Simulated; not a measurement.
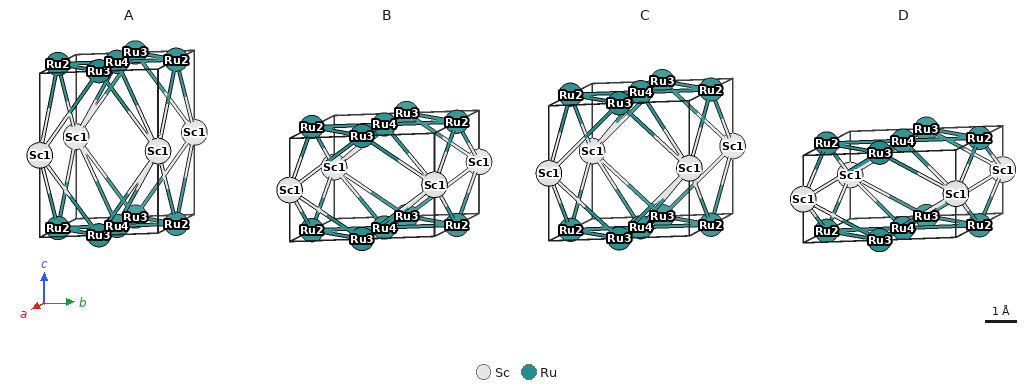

4 geometries from one relaxation of crystalline ScRu3 (a generated structure, set up in P6/mmm) (coarse preliminary run), in shuffled order. The picture is a ball-and-stick view of the cell of the calculation, seen slightly off an axis.

Method: DFT PBE, scalar-relativistic, plane waves, PAW. Set-up: plane-wave cutoff 420 eV; k-point mesh 6 × 6 × 4; occupations gaussian; smearing width 0.1 eV; no spin polarisation; cell and atoms relaxed; force threshold 0.04 eV/Å; at most 70 steps.

### Put them in the order of the run, from the start to the converged end.

A, C, B, D. They are steps 0, 5, 9, 19, at +4713 meV per atom, +787 meV per atom, +347 meV per atom relative to the last. The atoms keep their places relative to the cell (all moves are under 0.005 Å). The drawn cell changes as follows: a = b 3.935 → 5.082 Å (+29.1 %), c 5.400 → 2.875 Å (−46.8 %); the volume changes by −11.2 %. Near-neighbour distances that change, for instance: Sc1–Sc1 5.400 → 2.875 Å, Ru2–Ru2 5.400 → 2.875 Å, Ru2–Ru3 1.968 → 2.541 Å, Sc1–Ru2 3.341 → 2.919 Å. The space group stays P6/mmm (No. 191). After 16 accepted moves (19 points after the start) the energy has fallen by 4713 meV per atom. All forces vanish by symmetry, so only the cell relaxes. The pressure goes from 124.83 to −0.07 GPa. The line search rejected the trial step at point 12 of the run. The SCF was repeated twice at an unchanged geometry on a basis and grid sized afresh for the cell, which shifted the energy by 144 meV per atom at most. Cost: 63 s on 1 thread of Arm Neoverse V1, on a shared host, peak memory 0.37 GiB.
